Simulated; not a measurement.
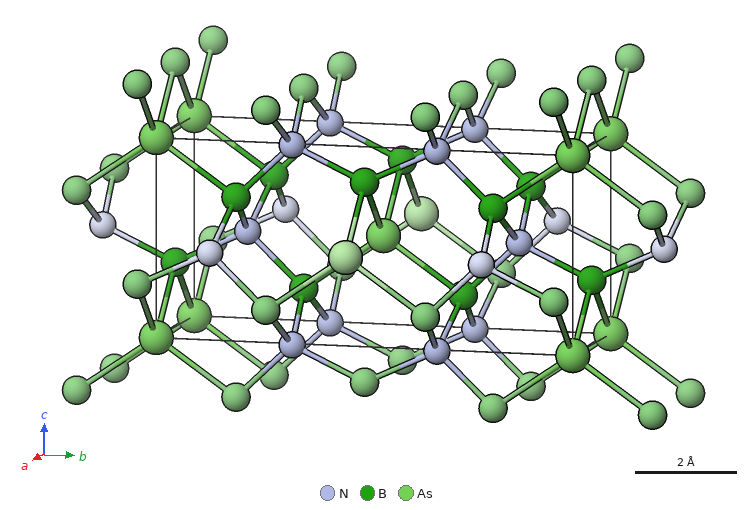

Ball-and-stick representation of a periodic structure, projected slightly off an axis. The lines enclose the conventional unit cell; boundary atoms appear with their images. Neighbours across the faces are drawn wherever a bond reaches them, in fainter colours.

B3AsN2, space group Imm2 (No. 44), a = 2.853 Å, b = 8.582 Å, c = 4.025 Å, α = 90.00°, β = 90.00°, γ = 90.00°. The structure was taken from a structure type filled with these elements by a generator (whether the compound takes this form wasn't checked). Earlier steps of the study may have refined or changed the cell and positions. A calculation with the program used it as input.

This one geometry was computed with an electronic-structure code (DFT, plane waves, PAW) at five levels of theory: PBE0, PBE with spin-orbit coupling, HSE06, PBE and r2SCAN. It was relaxed beforehand with r2SCAN.

Q: Which level gives the highest pressure at this volume, and what does that say about its equilibrium volume?

A: Highest: PBE with spin-orbit coupling (2.8 GPa) and PBE (2.8 GPa), which points to the largest equilibrium volume. Lowest, with the smallest volume: PBE0 (-3.2 GPa) and HSE06 (-3.2 GPa). Levels within 0.5 GPa of each other can't be told apart.

Q: How does the band gap change with the level of theory?

A: PBE: a gap of 0.15 eV, direct; PBE with spin-orbit coupling: a gap of 0.15 eV, direct; r2SCAN: a gap of 0.39 eV, direct; HSE06: a gap of 0.93 eV, direct; PBE0: a gap of 1.65 eV, direct.

Q: Collect the results in a table.

A:
| level | cutoff (eV) | k-mesh of the run's cell | gap (eV) | pressure (GPa) |
| --- | --- | --- | --- | --- |
| PBE0 | 420 | 6×6×6 | 1.65 | -3.2 |
| PBE with spin-orbit coupling | 420 | 10×10×10 | 0.15 | 2.8 |
| HSE06 | 420 | 6×6×6 | 0.93 | -3.2 |
| PBE | 420 | 10×10×10 | 0.15 | 2.8 |
| r2SCAN | 500 | 10×10×10 | 0.39 | 0.0 |

Gaps are taken on the k-mesh, the band path or extra points of each run.

Cost: 5 timed runs behind this (inputs of 6 atoms) took 8 to 91 s of wall time each (median 36 s), on 4 threads of Arm Neoverse V2. For example: PBE band structure, 8 s; r2SCAN single point, 15 s; PBE0 single point, 87 s; HSE06 single point, 91 s. Launch command: `dft run input.yaml --threads 4 --pin off --max-ram 6451MiB --backend cpu --events-out ev --progress --plain --runs-dir out`. Each time covers all that its run computed. The hosts were shared, and the program was a development build.
